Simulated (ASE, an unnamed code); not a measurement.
# Localised basis functions on 1/2<110> screw dislocation dipole in ZrC (120 atoms), part 3 of 3

Aim: test how closely localised support functions follow the reference on 1/2<110> screw dislocation dipole in ZrC (120 atoms), and at what cost. A setting counts as converged where the r.m.s. difference of forces stays under 1 % of the r.m.s. force.

unnamed code; Kohn-Sham DFT, PBE, PAW (set soft_2), plane waves.

The cell: 60 Zr and 60 C. The cell is under 6 Å thick along one periodic direction. The host structure and its lattice constant were typed by rule, without a check against the phase diagram.

So far. Step 11 (Support functions medium, radius 4.92 Å): Forces differ from the reference by 0.44 meV/Å r.m.s., 0.062 % of their size, well within a tolerance of 1 %; the energy by -1.7 meV/atom. Step 12 (With hamiltonian.xc = "revpbe"): Forces differ from the reference by 4.0 meV/Å r.m.s., 0.56 % of their size; the pressure by +2.4 GPa.

### Step 13. Cost against change

Differences are against the plane-wave reference (Kohn-Sham DFT, PBE, PAW (set soft_2), plane waves), whose r.m.s. force component is 0.711 eV/Å. Energies are set beside the reference only for runs with its functional, potentials and electron count. Times are for 1 × NVIDIA GB200 with 32 threads of Arm Neoverse V2, shared host. The reference's time includes the DOS, ELF, the stress and grids, which some other runs skip.

| run | Δ force, r.m.s. (meV/Å) | share of r.m.s. force (%) | Δ energy (meV/atom) | Δ pressure (GPa) | cycles | time | host memory (GiB) | planned on the GPU (GiB) |
| --- | --- | --- | --- | --- | --- | --- | --- | --- |
| reference | - | - | - | - | 11 | 3.5 s | 2.6 | 24 |
| support functions low | 0.607 | 0.0853 | -1.67 | - | 9 | 5.6 s | 1.5 | 5.9 |
| support functions medium | 0.541 | 0.076 | -1.67 | - | 10 | 5.8 s | 1.5 | 5.9 |
| support functions high | 0.394 | 0.0554 | -1.74 | - | 19 | 11 s | 1.6 | 8.8 |
| support functions medium, radius 4.01 Å | 0.456 | 0.064 | -1.67 | - | 10 | 6.1 s | 1.6 | 6.6 |
| support functions medium, radius 4.37 Å | 0.457 | 0.0643 | -1.68 | - | 10 | 7.4 s | 1.6 | 8.2 |
| support functions medium, radius 4.92 Å | 0.44 | 0.0618 | -1.68 | - | 10 | 8.1 s | 1.6 | 11 |
| hamiltonian.xc = "revpbe" | 3.96 | 0.556 | - | 2.43 | 11 | 3.3 s | 2.7 | 24 |

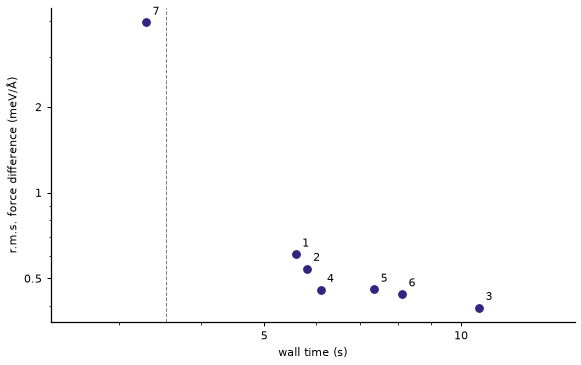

Force difference from the reference against wall time; the dashed line marks the reference's time. Points: 1 support functions low; 2 support functions medium; 3 support functions high; 4 support functions medium, radius 4.01 Å; 5 support functions medium, radius 4.37 Å; 6 support functions medium, radius 4.92 Å; 7 hamiltonian.xc = "revpbe".

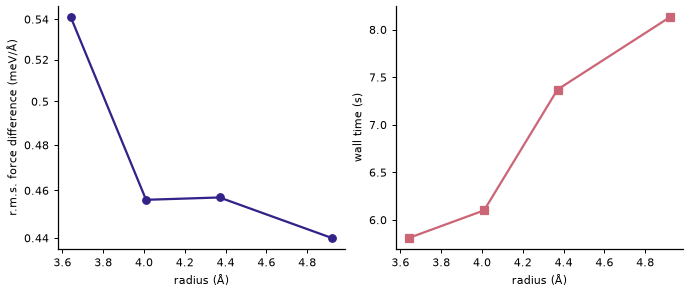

Force difference and time against the radius.

### Step 14. What the reference run shows

The comparisons rest on this run, so its electronic structure is set out here.

Neighbours are counted within 2.88 Å (C-Zr), cutoffs set anew for this text.

Length of the force by element and coordination:

| element | coordination | atoms | mean length of the force (eV/Å) | spread | least | most |
| --- | --- | --- | --- | --- | --- | --- |
| C | all | 60 | 0.649 | 0.698 | 0.127 | 4.37 |
| C | 5 | 2 | 3.74 | 0.632 | 3.10 | 4.37 |
| C | 6 | 58 | 0.543 | 0.388 | 0.127 | 2.40 |
| Zr | all | 60 | 0.960 | 1.10 | 0.147 | 5.29 |
| Zr | 5 | 2 | 5.26 | 0.0283 | 5.23 | 5.29 |
| Zr | 6 | 58 | 0.812 | 0.767 | 0.147 | 4.30 |

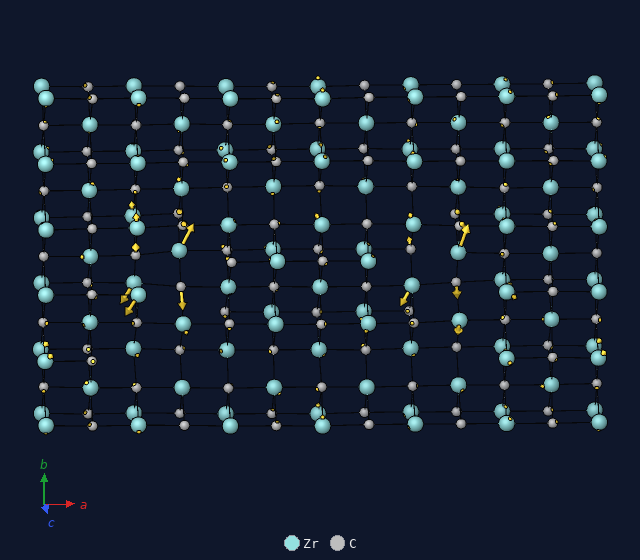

Forces as arrows; the longest in the cell is 5.29 eV/Å. Drawn is a slice 4 Å thick, seen along the normal of the ab plane.

Löwdin charges by element and coordination (they lack the spilled electrons, 0.022 e an atom on average):

| element | coordination | atoms | mean charge (e) | spread | least | most |
| --- | --- | --- | --- | --- | --- | --- |
| C | all | 60 | -0.715 | 0.0182 | -0.728 | -0.642 |
| C | 5 | 2 | -0.642 | - | -0.642 | -0.642 |
| C | 6 | 58 | -0.717 | 0.0124 | -0.728 | -0.659 |
| Zr | all | 60 | 0.758 | 0.0177 | 0.682 | 0.775 |
| Zr | 5 | 2 | 0.684 | - | 0.682 | 0.686 |
| Zr | 6 | 58 | 0.760 | 0.0115 | 0.717 | 0.775 |

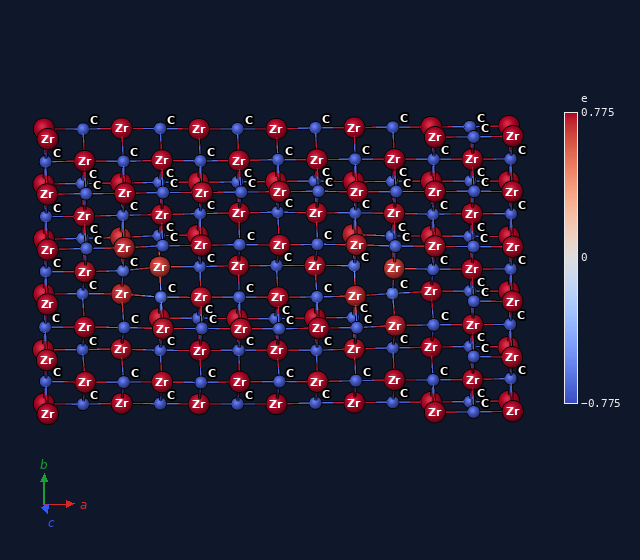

Atoms coloured by Löwdin charge. Drawn is a slice 4 Å thick, seen along the normal of the ab plane.

Density of states as counts of states in windows of 1 eV (from the Fermi level), total and some projections:

| from (eV) | to (eV) | total | Zr d | C p | C s | Zr s |
| --- | --- | --- | --- | --- | --- | --- |
| -18 | -12 | 0.0 | 0.0 | 0.0 | 0.0 | 0.0 |
| -12 | -11 | 1.1 | 0.0 | 0.0 | 0.4 | 0.6 |
| -11 | -10 | 16.4 | 1.9 | 0.2 | 7.9 | 5.9 |
| -10 | -9 | 71.4 | 18.5 | 0.7 | 42.2 | 7.5 |
| -9 | -8 | 31.1 | 5.3 | 0.3 | 22.3 | 1.6 |
| -8 | -6 | 0.0 | 0.0 | 0.0 | 0.0 | 0.0 |
| -6 | -5 | 1.0 | 0.4 | 0.4 | 0.0 | 0.1 |
| -5 | -4 | 31.9 | 12.0 | 15.0 | 0.7 | 3.7 |
| -4 | -3 | 63.6 | 22.2 | 33.7 | 1.1 | 5.2 |
| -3 | -2 | 148.1 | 61.0 | 79.2 | 1.8 | 1.7 |
| -2 | -1 | 84.3 | 36.5 | 44.0 | 0.8 | 0.4 |
| -1 | 0 | 30.7 | 11.5 | 18.0 | 0.3 | 0.1 |
| 0 | 1 | 21.8 | 10.7 | 10.1 | 0.2 | 0.1 |
| 1 | 2 | 39.5 | 26.4 | 11.0 | 0.7 | 0.4 |
| 2 | 3 | 49.7 | 37.6 | 9.4 | 0.8 | 0.7 |

Between -26 and -18 eV lie 150 more states.

The stored curve holds about 630 of the 960 electrons; the rest, give or take the few that broadening carries across the Fermi level, lie in deeper levels below its range.

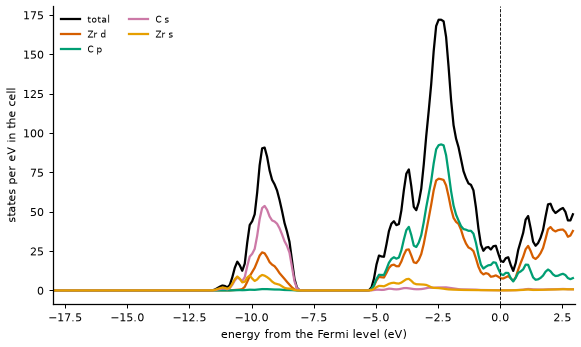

Total and projected density of states, with the broadening of the input.

Not all projections were asked for or kept, so they needn't add up to the total.

The levels nearest the highest filled one (over half full), pooled over k-points and spins:

| level less the highest filled one (eV) | occupation |
| --- | --- |
| -0.0927 | 1.78 |
| -0.0669 | 1.66 |
| -0.0549 | 1.59 |
| -0.0192 | 1.31 |
| -5.0e-4 | 1.13 |
| 0 | 1.12 |
| 0.111 | 0.246 |
| 0.111 | 0.246 |
| 0.116 | 0.222 |
| 0.143 | 0.137 |
| 0.214 | 0.035 |
| 0.222 | 0.03 |

Mean Löwdin charges: C -0.71, Zr +0.76 e. Within 0.4 eV of the Fermi level the largest share is C p (59 % of the projected weight).

### Step 15. Local order

These statistics describe the geometry on which the runs were made.

Density 6.61 g/cm³, 12.96 Å³ an atom.

Pair distribution functions g(r), in bins of 0.2 Å:

| r (Å) | total | C-C | C-Zr | Zr-Zr |
| --- | --- | --- | --- | --- |
| 1.90 | 0.09 | 0.00 | 0.18 | 0.00 |
| 2.10 | 0.51 | 0.00 | 1.03 | 0.00 |
| 2.30 | 3.52 | 0.00 | 7.03 | 0.00 |
| 2.50 | 1.46 | 0.00 | 2.92 | 0.00 |
| 2.70 | 0.02 | 0.00 | 0.04 | 0.00 |
| 2.90 | 0.08 | 0.16 | 0.02 | 0.12 |
| 3.10 | 0.53 | 1.07 | 0.02 | 1.01 |
| 3.30 | 4.12 | 8.17 | 0.06 | 8.18 |
| 3.50 | 0.80 | 1.52 | 0.00 | 1.67 |
| 3.70 | 0.12 | 0.20 | 0.05 | 0.18 |
| 3.90 | 0.26 | 0.00 | 0.50 | 0.02 |
| 4.10 | 2.05 | 0.08 | 4.03 | 0.06 |
| 4.30 | 0.21 | 0.18 | 0.26 | 0.15 |
| 4.50 | 0.42 | 0.68 | 0.12 | 0.75 |
| 4.70 | 0.60 | 1.19 | 0.04 | 1.13 |
| 4.90 | 0.57 | 0.53 | 0.57 | 0.60 |
| 5.10 | 1.69 | 0.28 | 3.13 | 0.20 |
| 5.30 | 1.70 | 0.13 | 3.27 | 0.13 |
| 5.50 | 1.24 | 0.93 | 1.52 | 1.00 |
| 5.70 | 1.93 | 3.58 | 0.28 | 3.58 |
| 5.90 | 1.15 | 2.22 | 0.06 | 2.23 |
| 6.10 | 0.24 | 0.41 | 0.09 | 0.39 |
| 6.30 | 0.20 | 0.33 | 0.09 | 0.29 |
| 6.50 | 0.41 | 0.70 | 0.12 | 0.70 |
| 6.70 | 0.96 | 1.48 | 0.43 | 1.52 |
| 6.90 | 1.02 | 0.51 | 1.55 | 0.50 |
| 7.10 | 1.95 | 0.95 | 2.96 | 0.93 |
| 7.30 | 1.06 | 1.10 | 1.01 | 1.11 |

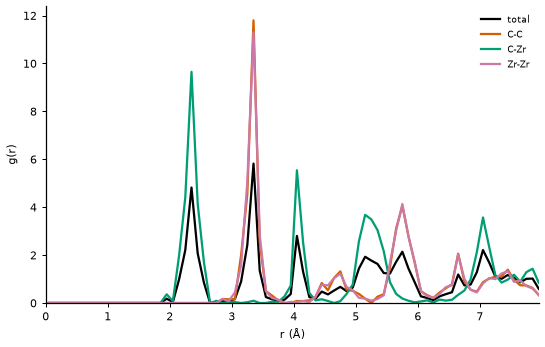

Pair distribution functions.

Bonds by pair of elements; cutoffs follow the first minimum of g(r), held within bounds set by covalent radii, and pairs that aren't listed don't count as bonded (cutoffs were set anew for this text, so counts can differ from the run's own analysis):

| pair A-B | cutoff (Å) | bonds | mean length (Å) | spread (Å) | shortest (Å) | B about A | A about B |
| --- | --- | --- | --- | --- | --- | --- | --- |
| C-Zr | 2.88 | 358 | 2.35 | 0.113 | 1.91 | 5.97 | 5.97 |

How many atoms have how many bonded neighbours:

| element | mean | 5 | 6 |
| --- | --- | --- | --- |
| C | 5.97 | 2 | 58 |
| Zr | 5.97 | 2 | 58 |

With the cutoffs above, 97 % of C atoms have 6 and 97 % of Zr atoms have 6 bonded neighbours.

Local excerpt of 10 atoms (numbers count through the whole input) about C24, which has 5 bonded neighbours where the commonest count for C is 6; x, y, z are measured from there.

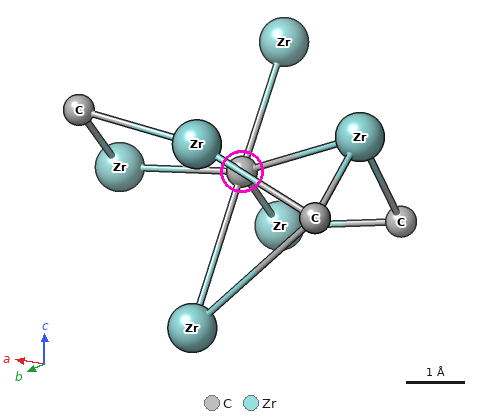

The atoms of the table, within 3.1 Å (arrows a, b, c point along x, y, z); some may hide others; the central atom is ringed.

| atom | x | y | z | distance (Å) | bonds | Löwdin charge (e) | Fx | Fy | Fz (eV/Å) |
| --- | --- | --- | --- | --- | --- | --- | --- | --- | --- |
| C24 | 0.00 | 0.00 | 0.00 | 0.00 | 5 | -0.64 | 0.27 | -3.05 | -0.52 |
| Zr25 | 0.03 | 1.71 | 0.87 | 1.92 | 5 | 0.69 | 1.64 | 4.99 | 0.65 |
| Zr23 | 0.05 | -1.60 | -1.34 | 2.09 | 6 | 0.73 | -0.18 | -2.41 | -1.27 |
| Zr15 | 2.36 | 0.06 | -0.24 | 2.37 | 6 | 0.76 | 1.15 | -0.84 | -0.26 |
| Zr35 | -2.31 | 0.04 | 0.97 | 2.51 | 6 | 0.72 | -1.85 | -3.25 | 0.53 |
| Zr23 | 0.05 | -1.60 | 1.98 | 2.55 | 6 | 0.73 | -0.18 | -2.41 | -1.27 |
| C36 | -2.32 | 1.70 | -0.13 | 2.88 | 6 | -0.66 | -0.29 | 1.89 | -0.52 |
| Zr25 | 0.03 | 1.71 | -2.45 | 2.98 | 5 | 0.69 | 1.64 | 4.99 | 0.65 |
| C34 | -2.31 | -1.64 | -0.94 | 2.98 | 6 | -0.71 | -0.19 | 0.04 | 0.40 |
| C16 | 2.36 | 1.69 | 1.16 | 3.13 | 6 | -0.70 | -0.13 | -0.12 | -0.34 |

The column of bonds counts only the pairs C-Zr within 2.88 Å; other neighbours, such as metal atoms beside each other in a compound, aren't counted, and periodic images can show an atom twice.

### Step 16. Summary of results

```json
{
 "free energy per atom": "-2218.0801 eV/atom",
 "density": "6.613 g/cm³",
 "pressure": "6.318 GPa",
 "r.m.s. force component": "0.7114 eV/Å",
 "wall time of the 8 DFT runs": "50 s"
}
```

Against plane waves at 420 eV, the forces differ by 0.54 meV/Å (0.076 %) with support functions medium, and by 0.39 meV/Å in the closest run (support functions high). At 120 atoms the fastest of the runs at a preset level, support functions low, takes roughly 1.6 times the time of plane waves (whose run also made extra analyses, so the like-for-like ratio is larger), in 9 SCF cycles against 11. Differences between support functions and plane waves include what basis error the plane-wave run still has. As the radius goes from 3.64 to 4.92 Å, the force difference goes from 0.54 to 0.44 meV/Å, and the time from 5.8 s to 8.1 s.

13 levels are partly filled, by over 2 % (on the run's k-points): no clear gap opens at this level. Levels of broken or missing bonds inside a gap of the host would look the same. With the cutoffs above, 97 % of C atoms have 6 and 97 % of Zr atoms have 6 bonded neighbours.

Caveats: The geometry was built by rule, was displaced at random and isn't relaxed at this level: its force components are 0.71 eV/Å r.m.s. The stress is far from hydrostatic: its diagonal is 3.5, 11.1, 4.4 GPa, compression counted positive. The pressure of 6.3 GPa belongs to a cell and atoms that aren't relaxed at this level.

[Logs are printed without paths, hosts, clocks, repeated set-up lines and the standing remarks that a program may print on its own settings, such as how far it seeks lower states.]

[Hosts, paths, dates, database ids (printed as entryN), source tags and the programs' standing remarks are cut or masked in the printed files.]
